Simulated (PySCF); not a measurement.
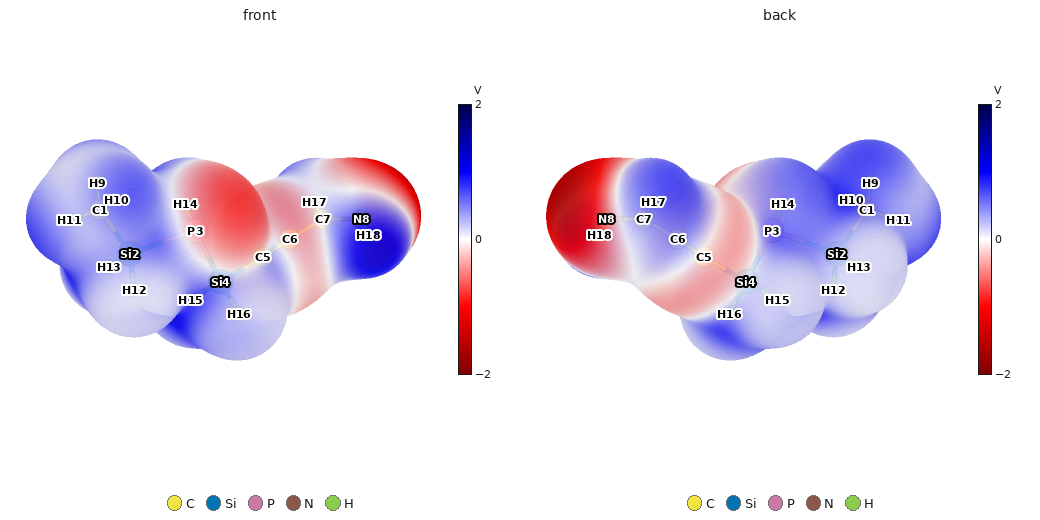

The picture shows: C₄H₁₀NPSi₂ (SMILES [H]/N=C\C#C[SiH2]P[SiH2]C). The electrostatic potential painted on the density surface at 0.001 e/bohr³, seen from the front and from behind; the colour scale runs from red (negative) to blue (positive).

Geometry: GFN2-xTB.

The calculation used PySCF, PBE0/pcSseg-1, SCF density, gas phase, non-relativistic.

The calculation's input:

```
{"job": {"kind": "nmr", "xc": "PBE0", "basis": "pcSseg-1"}, "charge": 0, "multiplicity": 1}
C     -4.090016     0.741169    -0.422940
Si    -2.744072    -0.571772    -0.171586
P     -0.809714     0.496505     0.191036
Si     0.647913    -1.196446     0.084480
C      2.262319    -0.438072    -0.400920
C      3.282259     0.112571    -0.754122
C      4.509505     0.751213    -1.071469
N      5.394563     1.132917    -0.258397
H     -3.902203     1.337922    -1.311792
H     -4.132081     1.420425     0.424334
H     -5.067018     0.280384    -0.531153
H     -3.002656    -1.380906     1.024177
H     -2.686891    -1.467811    -1.336443
H     -0.636956     0.907486    -1.115900
H      0.330938    -2.228131    -0.911426
H      0.759046    -1.767996     1.428191
H      4.695450     0.926099    -2.129557
H      5.180856     0.950760     0.722311
```

Launched as:

```sh
OMP_NUM_THREADS=1 python probes_run.py task.json out
```

Question: Which sites attract a positive test charge, and which a negative one?

Answer: A positive charge is drawn to the negative regions and a negative charge to the positive ones. The most negative region (about −1.6 V) lies over N8, the most positive (about +1.1 V) over Si4 and H18. N8 is a likely acceptor of a hydrogen bond.

Question: What dipole moment does the calculation give?

Answer: Its dipole moment is 3.09 D.

The PBE0/pcSseg-1 NMR shielding run behind this (18 atoms in its input) took 54 s of wall time on one thread of Arm Neoverse V1, with a peak memory of 0.9 GiB. The host was shared with other jobs, which can slow a run.
